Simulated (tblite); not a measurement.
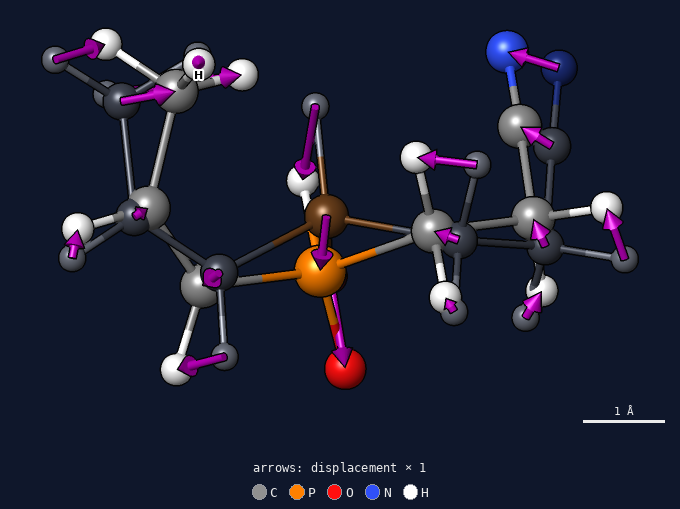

This is a relaxation of C$_{6}$H$_{10}$NOP. The starting structure is drawn faded, the final one solid; purple arrows show the displacements, at their true length. The two geometries are superimposed by the best rigid fit.

Style: ball-and-stick. Shown at a tilt.

These are results of tblite 0.8.0, GFN2-xTB geometry optimisation, gas phase, not measurements. 

Q: Describe the change and its energy.

A: The atom that moves furthest after the best rigid fit is an H atom (1.83 Å). By element the largest moves are H 1.83 Å, O 1.18 Å, P 0.77 Å, C 0.75 Å, N 0.67 Å. Among the contacts that change: O–P 1.547 → 1.465 Å, C–H 1.130 → 1.089 Å, C–C 1.495 → 1.530 Å, C–C 1.472 → 1.440 Å. Bond angles that change, for instance: C–P–H 114.6° → 106.7°, P–C–H 119.1° → 111.5°, P–C–H 105.4° → 112.4°. Groups turn about C–C by about 65°, C–P by about 50°, C–P by about 30°. After 229 geometry steps the energy has fallen by 0.732 eV. The run took 1.4 s on 1 thread of Arm Neoverse V2, with other jobs on the host.
